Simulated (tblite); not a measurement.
Molecular dynamics of C₄H₇F₃O (part 1 of 2)

System: C₄H₇F₃O (4,4,4-trifluoro-1-butanol), SMILES OCCCC(F)(F)F.
Method: GFN2-xTB Langevin dynamics, gas phase (tblite 0.8.0).

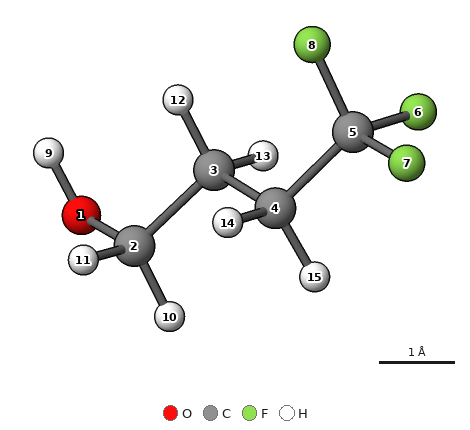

Figure 1. The structure as given in the input (ball-and-stick view, seen at a tilt; atoms are numbered from 1 in the order of the input).

The input
```
{"job": {"dt": 1.5, "steps": 5000, "equilibration": 400, "friction": 0.005, "h_mass": 4.0, "temperature": 600, "xc": "GFN2-xTB", "basis": "xTB", "kind": "md"}, "charge": 0, "multiplicity": 1}
O     -2.869335    -0.126680     0.106802
C     -1.602619    -0.729238     0.121861
C     -0.472705     0.283230    -0.093780
C      0.887668    -0.407502    -0.167029
C      1.997734     0.604526    -0.362378
F      1.866849     1.298240    -1.502011
F      3.207106     0.023031    -0.406835
F      2.048749     1.508202     0.628834
H     -2.917908     0.529807     0.810988
H     -1.617124    -1.454668    -0.695006
H     -1.439623    -1.271635     1.065095
H     -0.469812     1.004356     0.728482
H     -0.660777     0.828281    -1.021070
H      1.098458    -0.953521     0.754653
H      0.925685    -1.104471    -1.006020
```

The first line tells a small driver script what to run in tblite; the rest is the geometry in Å.

Machine: 1 CPU thread, shared host.

Run as:
```bash
OMP_NUM_THREADS=1 python <driver script> task.json out
```

Output
```
t/fs     T/K   E - E0/eV
     0.0    574.4    -0.0000
   337.5    487.7     1.0737
   675.0    590.5     0.4752
  1012.5    569.6     0.6701
  1350.0    479.7     0.7915
  1687.5    429.0     0.9307
  2025.0    519.9     0.9247
  2362.5    514.6     1.1235
  2700.0    545.8     1.3095
  3037.5    505.5     0.8899
  3375.0    480.9     0.9170
  3712.5    771.7     1.1505
  4050.0    519.2     1.0480
  4387.5    528.0     1.5516
  4725.0    557.2     1.1259
  5062.5    712.5     0.8851
  5400.0    496.5     1.1424
  5737.5    513.5     1.1888
  6075.0    723.4     0.8062
  6412.5    642.3     0.8309
  6750.0    540.5     0.6670
  7087.5    628.0     1.1442
  7425.0    455.1     1.1498
  7762.5    455.1     0.8343
  8100.0    602.3     0.8909
```

Trajectory as extended XYZ (Å, eV, eV/Å), 25 frames, from step=0 to step=5400
```
15
Properties=species:S:1:pos:R:3:forces:R:3 step=0 time_fs=0.0 energy=-827.44610 temperature=574.4
O    -2.8693   -0.1267    0.1068   -0.0020  -0.0030   0.0020
C    -1.6026   -0.7292    0.1219    0.0000   0.0010  -0.0010
C    -0.4727    0.2832   -0.0938    0.0040   0.0010  -0.0010
C     0.8877   -0.4075   -0.1670    0.0020   0.0020  -0.0020
C     1.9977    0.6045   -0.3624    0.0000  -0.0010   0.0010
F     1.8668    1.2982   -1.5020    0.0010   0.0020   0.0010
F     3.2071    0.0230   -0.4068   -0.0010  -0.0010  -0.0020
F     2.0487    1.5082    0.6288    0.0000  -0.0030   0.0020
H    -2.9179    0.5298    0.8110    0.0030   0.0020  -0.0020
H    -1.6171   -1.4547   -0.6950    0.0000  -0.0010   0.0020
H    -1.4396   -1.2716    1.0651    0.0010  -0.0010   0.0000
H    -0.4698    1.0044    0.7285   -0.0020  -0.0010  -0.0010
H    -0.6608    0.8283   -1.0211   -0.0020  -0.0010  -0.0010
H     1.0985   -0.9535    0.7547   -0.0020   0.0020   0.0000
H     0.9257   -1.1045   -1.0060   -0.0010   0.0010   0.0030
15
Properties=species:S:1:pos:R:3:forces:R:3 step=225 time_fs=337.5 energy=-826.37238 temperature=487.7
O    -2.7923   -0.1387   -0.1737    1.5440  -0.0980   0.3090
C    -1.6131   -0.9566    0.0206   -1.6150  -1.3120  -0.6520
C    -0.3914   -0.1599    0.0733   -0.3560   1.9170  -0.9100
C     0.8160   -1.0202    0.1663   -0.2470  -1.2290  -3.2000
C     1.9408   -0.0359    0.0061    1.1680   0.1250  -0.7370
F     2.1425    0.4656   -1.3193   -0.3010  -1.0200   2.3240
F     3.1056   -0.5852    0.4364   -0.3860   0.7890  -0.5680
F     1.6891    1.0525    0.7727    0.7960  -0.4100  -0.5290
H    -2.4693    0.7951   -0.1096   -0.5990  -1.0090  -0.0840
H    -1.4770   -1.7380   -0.7970   -0.8000   0.8540   0.5100
H    -1.6085   -1.5200    0.9631   -0.8980  -0.0750   0.0400
H    -0.4184    0.4261    0.9711   -0.1950   0.8060   0.4360
H    -0.3992    0.5251   -0.8308    0.4680  -0.5870   0.8140
H     0.8571   -1.5162    1.1233    0.3020  -0.2890   0.0190
H     0.6729   -1.8043   -0.7671    1.1190   1.5380   2.2290
15
Properties=species:S:1:pos:R:3:forces:R:3 step=450 time_fs=675.0 energy=-826.97086 temperature=590.5
O    -2.7363   -0.2138    0.2500   -1.2670   0.6390  -0.3210
C    -1.5604   -0.6973   -0.2334    1.3920  -0.5110  -0.9350
C    -0.3335    0.0534    0.2998    0.2930   0.2980  -0.4610
C     1.0316   -0.5322   -0.2010   -0.6060   2.3120  -0.3450
C     2.0469    0.5209    0.3143   -1.0530  -0.5080  -0.4090
F     1.8859    1.7811   -0.1531   -0.0240  -0.5640  -0.0990
F     3.3066    0.1969    0.1167    0.7720  -0.1750  -0.2420
F     1.8566    0.5880    1.6233    0.3490   0.3530   1.0200
H    -2.8161   -0.3877    1.1785   -0.0170  -0.0510   0.7650
H    -1.6522   -0.6661   -1.3464    0.2230  -0.0770   0.7190
H    -1.3508   -1.7083    0.1258   -0.4180  -0.6310  -0.4460
H    -0.4148   -0.1264    1.3923    0.3310   0.8480  -0.4530
H    -0.3686    1.1479   -0.0345   -0.0590  -1.3800   0.8640
H     1.3239   -1.4881    0.1584   -0.0070  -0.6680   0.6080
H     1.0279   -0.5686   -1.2837    0.0900   0.1140  -0.2640
15
Properties=species:S:1:pos:R:3:forces:R:3 step=675 time_fs=1012.5 energy=-826.77604 temperature=569.6
O    -3.2090    0.6396   -0.7798    1.7540  -1.0380   0.3120
C    -1.8107    0.2969   -1.0538   -1.4860  -2.3370   0.0850
C    -0.9066    0.7539    0.0658    0.0020  -0.5270   1.4590
C     0.5820    0.5047   -0.0820    0.1360   1.3670   0.3370
C     1.4870    1.0858    1.0535   -0.7310  -0.7790  -0.3680
F     1.1962    2.2391    1.6594   -0.2010   0.5320  -0.9540
F     2.7436    1.1074    0.6217    0.4670   0.5260  -0.2830
F     1.5011    0.2508    2.0791   -0.1210  -1.1900   0.8280
H    -3.4452    0.1002    0.0013   -0.0850   0.5510  -0.4790
H    -1.6155    0.6719   -2.0379    0.2690   0.4930  -0.3340
H    -1.7165   -0.9078   -1.1396   -0.2300   2.2170   0.1160
H    -1.2473    0.1548    0.9629    0.2330   0.9770  -0.4680
H    -0.9658    1.8214    0.2340   -0.6940   0.2420   0.1650
H     0.8059   -0.5153   -0.1248    0.3460  -1.7710   0.2580
H     0.9204    0.8841   -1.0212    0.3430   0.7380  -0.6730
15
Properties=species:S:1:pos:R:3:forces:R:3 step=900 time_fs=1350.0 energy=-826.65455 temperature=479.7
O    -3.0103    0.3503   -0.6620    1.7000   2.3090   0.0050
C    -1.5530    0.3087   -0.8901   -1.1050   1.4780  -0.6970
C    -0.6283    0.8968    0.1782   -0.8400  -0.4690   0.9900
C     0.8359    0.7740   -0.2332   -0.2630   2.0870   0.0240
C     1.9318    0.9689    0.8371    0.5060  -1.2650   0.4950
F     2.1011    2.2066    1.3323    0.0810  -0.4260  -1.0410
F     3.1180    0.4943    0.2348   -1.3010   1.0350   1.1230
F     1.7953    0.2390    2.0070   -0.0710   0.1830  -1.4710
H    -3.3203    1.3267   -0.5746    0.8180  -2.1210  -0.2030
H    -1.2284    0.8193   -1.8320   -0.8440  -0.2580   0.1560
H    -1.3431   -0.7196   -0.9943    0.0990  -1.2340  -0.1140
H    -0.8615    0.3368    1.0639    0.1570  -0.2970   0.8240
H    -0.8747    1.9354    0.3878   -0.0380   0.1400  -0.0570
H     1.0225   -0.1416   -0.7725    0.1930  -0.1310  -0.0610
H     0.8822    1.6908   -0.8845    0.9070  -1.0300   0.0250
15
Properties=species:S:1:pos:R:3:forces:R:3 step=1125 time_fs=1687.5 energy=-826.51544 temperature=429.0
O    -2.2794    1.8165    0.2397    0.7970   2.3690  -2.2340
C    -1.2225    1.0359   -0.1613   -0.0600  -1.8470   0.8980
C    -0.0041    1.1667    0.7142    1.1030  -1.2600   0.2640
C     1.1041    0.2658    0.1638   -0.6090  -1.8690   0.4520
C     2.4666    0.3906    0.7541    2.0590   0.3030   1.6410
F     2.7261    1.4418    1.5801   -1.0410  -0.1650   0.0450
F     3.4303    0.5569   -0.1436    0.1390  -0.3820  -0.9800
F     2.9117   -0.6915    1.5174   -0.9350   0.6440  -0.7760
H    -2.8123    1.4538    0.8843   -1.2730  -1.3690   1.9680
H    -0.8390    1.3182   -1.1229   -0.6080   0.2080  -0.8540
H    -1.4981   -0.0194   -0.1184   -0.3120  -0.3760  -0.6240
H    -0.0418    0.7419    1.7121   -0.8790   0.9200   0.5210
H     0.1579    2.1993    0.6014    1.0820   1.3030   0.7710
H     0.7870   -0.8136    0.3612    0.2780   1.0250  -0.0240
H     1.1892    0.2805   -0.8950    0.2580   0.4950  -1.0700
15
Properties=species:S:1:pos:R:3:forces:R:3 step=1350 time_fs=2025.0 energy=-826.52141 temperature=519.9
O    -2.5556    2.1430    1.7113    0.7710  -1.2410  -1.3560
C    -1.5586    1.1782    1.2821    0.6290   0.3110   1.0990
C    -0.1401    1.7944    1.0637   -0.7440   3.5080   0.1580
C     0.8409    0.9426    0.2790   -2.0750  -0.1510  -0.7410
C     2.2872    1.1682    0.5706   -0.1390   1.2720  -2.7570
F     2.5747    2.4802    0.6310    0.0200   0.5130  -0.3360
F     3.0910    0.7092   -0.4968   -0.7670   0.1000   1.5140
F     2.6650    0.7202    1.6946    1.1050  -1.6590   1.9600
H    -2.5106    2.4472    2.6120    0.5830  -0.2080   0.4550
H    -1.8857    0.8237    0.3041   -0.3310  -0.1210   0.2510
H    -1.3983    0.3113    2.0253   -0.6970   1.0170  -0.8950
H     0.3422    1.9883    2.0143   -0.2170   0.2120   0.5360
H    -0.3223    2.8912    0.5832    0.5120  -2.3420   0.8350
H     0.4509   -0.0270    0.5913    0.9320  -0.6050  -0.6020
H     0.6171    1.1771   -0.7659    0.4190  -0.6060  -0.1200
15
Properties=species:S:1:pos:R:3:forces:R:3 step=1575 time_fs=2362.5 energy=-826.32255 temperature=514.6
O    -1.7469    2.7300    1.6999    0.1820   0.3360  -0.0150
C    -0.8337    1.7965    1.1894    0.8520  -0.9920  -1.0660
C     0.2711    2.3859    0.2325   -0.4040  -0.0040   0.7910
C     1.2103    1.2296   -0.1456    0.5570   0.7230   2.6890
C     2.5817    1.7960   -0.0607    1.8020   1.2900   2.1700
F     2.7685    2.9173   -0.7732    0.0750  -0.6660  -0.2020
F     3.5826    0.9579   -0.2014    0.3680  -0.8110  -1.5370
F     2.9903    2.2329    1.2733   -1.5890  -0.0750  -1.0970
H    -1.4077    3.6615    1.8091    0.0920  -1.5260  -0.2530
H    -1.3571    0.9510    0.5960   -0.0200   1.5900   0.5590
H    -0.2863    1.1440    1.9363   -0.4660   1.2000   0.2070
H     0.9657    3.1080    0.8009   -1.7250  -0.4190  -0.8470
H    -0.2192    2.7992   -0.7064    0.7720  -0.0840   1.3440
H     1.2120    0.3860    0.5761   -0.2460   0.4190  -0.1960
H     0.9797    0.8672   -1.0697   -0.2500  -0.9800  -2.5490
15
Properties=species:S:1:pos:R:3:forces:R:3 step=1800 time_fs=2700.0 energy=-826.13660 temperature=545.8
O    -1.8014    3.3419    0.6133   -0.3630  -1.8730  -1.0930
C    -1.0776    2.1578    0.3535    3.4030  -1.0760   1.4690
C     0.4814    2.5629    0.2878   -0.6840  -2.0080  -0.3180
C     1.2902    1.2774   -0.0827    2.7600   2.4700  -0.7900
C     2.8599    1.5169   -0.0908    0.7160  -1.7370   1.0760
F     3.3839    2.5605   -0.6319   -0.2850   1.6990  -0.8320
F     3.6584    0.4882   -0.6922   -1.7740   0.6460   0.7340
F     3.3175    1.5309    1.2000   -0.4290  -0.1420  -0.4400
H    -2.4040    3.1884   -0.1215   -0.6890   1.2420   0.4030
H    -1.3128    1.5655   -0.5594   -0.1180   0.8900   0.2760
H    -1.0376    1.3463    1.1666   -0.8530   1.2720  -0.3940
H     0.8782    2.9950    1.1829   -0.3110   0.0470   0.7960
H     0.5741    3.3151   -0.4667    0.2410   0.2690  -0.6920
H     1.3157    0.3977    0.4766   -1.0420  -1.1050   1.3610
H     1.0871    1.0638   -1.0873   -0.5700  -0.5950  -1.5560
15
Properties=species:S:1:pos:R:3:forces:R:3 step=2025 time_fs=3037.5 energy=-826.55617 temperature=505.5
O    -2.1612    3.9147    1.0279    0.2760   1.4360  -0.0460
C    -1.3562    2.8312    0.9597    1.0050  -2.8950  -2.2770
C    -0.0092    3.1532    0.2486   -0.6020   2.0160  -0.1960
C     0.8204    1.9534   -0.0744   -0.7190  -0.3860  -2.3700
C     2.3464    2.1071   -0.3794   -1.5040  -2.9320   1.2150
F     2.7620    2.5056   -1.5646   -0.1780   0.4510   0.4590
F     2.7172    0.7602   -0.2715    0.3980   0.1560  -0.8130
F     3.0158    2.5956    0.6434    0.3760   1.3990  -0.0660
H    -2.9545    3.6997    1.4909   -0.7960  -0.1840   0.4780
H    -1.8775    1.9983    0.3020    0.6820   0.9200   1.0830
H    -1.0071    2.3689    1.8907   -0.7050   0.0820   0.3810
H     0.4961    3.7794    0.9709    0.4800   0.2990   0.2080
H    -0.1779    3.8177   -0.6355   -0.0510  -0.6540   0.4780
H     0.6931    1.2430    0.7213    0.4840  -0.3320   0.5040
H     0.3452    1.4361   -0.9884    0.8540   0.6230   0.9640
15
Properties=species:S:1:pos:R:3:forces:R:3 step=2250 time_fs=3375.0 energy=-826.52909 temperature=480.9
O    -2.6356    4.2304    2.9158   -1.0620   0.6790   0.2200
C    -1.5725    3.4893    2.5802    3.7160  -0.5130  -1.8170
C    -1.1207    3.5327    0.9978    0.4270   0.7260   0.8450
C    -0.2270    2.3075    0.6188    0.6920   1.6060  -0.8980
C     1.2648    2.5861    0.0784   -0.7850  -2.1970   0.8060
F     1.4626    2.7563   -1.2289   -0.5730   0.3770   0.2300
F     1.9424    1.4110    0.3619   -0.3540  -0.0700  -0.3640
F     1.9908    3.4468    0.7480   -0.2720   1.2660   0.2000
H    -3.4222    3.8494    2.5110   -0.1640   0.0480   0.0010
H    -1.5893    2.4365    2.8627   -0.5990  -0.3140   0.0790
H    -0.6360    3.8833    3.1010   -1.2010  -0.1040  -0.2960
H    -0.5585    4.5182    0.8971   -0.7350  -1.2260  -0.1620
H    -1.9787    3.5189    0.2930    0.3400   0.3080   0.7560
H    -0.0422    1.7061    1.4941   -0.0750  -0.3470   0.1530
H    -0.7898    1.7767   -0.1597    0.6440  -0.2390   0.2480
15
Properties=species:S:1:pos:R:3:forces:R:3 step=2475 time_fs=3712.5 energy=-826.29561 temperature=771.7
O    -2.4910    4.9265    2.5926   -3.1720   1.0950  -0.7900
C    -1.5664    4.0043    2.9021   -0.3260  -2.3560  -2.3670
C    -1.7178    2.7048    1.8554    0.4350   2.7810   0.1100
C    -0.3221    1.9923    1.9200   -2.0690   0.3050   2.0730
C     0.6676    2.4898    0.9161   -0.4620  -0.4640  -0.6550
F     0.0239    2.7672   -0.2205   -0.0210   0.2490  -0.7600
F     1.4717    1.4620    0.6282    0.8490  -0.1530  -0.2170
F     1.4371    3.5511    1.1569   -0.1700  -0.1440   0.5280
H    -3.3811    4.4697    2.5397    1.0480   0.8680   0.1090
H    -1.7800    3.6254    3.8550    0.2540  -0.8290   1.7830
H    -0.6553    4.5660    2.8415    0.8730  -0.3830  -0.1470
H    -2.0309    3.1541    0.8552    1.0960  -0.4520   0.8670
H    -2.6471    2.1552    2.0889    1.0040  -0.2880   0.5800
H     0.0165    2.2840    2.9864   -0.0650  -1.2420  -1.5580
H    -0.5220    0.8994    1.7298    0.7250   1.0120   0.4460
15
Properties=species:S:1:pos:R:3:forces:R:3 step=2700 time_fs=4050.0 energy=-826.39806 temperature=519.2
O    -2.9226    4.5895    3.7205   -0.2270  -0.8020   0.2570
C    -1.8484    3.7467    3.2652   -1.1860   0.4550  -0.6570
C    -2.3751    2.7843    2.0841    1.3900   1.7520   2.3110
C    -1.2925    1.8466    1.7104    1.3460  -2.0550  -0.5400
C     0.0450    2.4512    1.2663   -2.4100   2.8570   3.2700
F    -0.1555    3.6820    0.7440    0.1510  -0.0350  -0.8290
F     0.8188    1.7615    0.5907    1.7250  -2.8520  -4.0090
F     0.8435    2.6960    2.3078    0.3000   0.8050   2.1410
H    -2.6879    4.8720    4.6099   -0.1580   0.1210  -0.0680
H    -1.4330    3.1799    4.1254   -0.1050   0.1040  -0.7030
H    -1.1736    4.5337    2.8897    0.6340  -0.9920  -0.2160
H    -2.5206    3.3582    1.2209   -0.7630   1.2830  -0.9800
H    -3.2783    2.2844    2.3675   -0.3080  -0.2240   0.2990
H    -1.0161    1.1766    2.5783   -0.4450   0.1450  -1.1620
H    -1.6114    1.3566    0.7614    0.0570  -0.5630   0.8870
```

Run time: the tblite run behind this (15 atoms in its input) took 30 s of wall time on one thread of Arm Neoverse V1, with a peak memory of 0.47 GiB. The machine was shared with other jobs, which can slow a run.
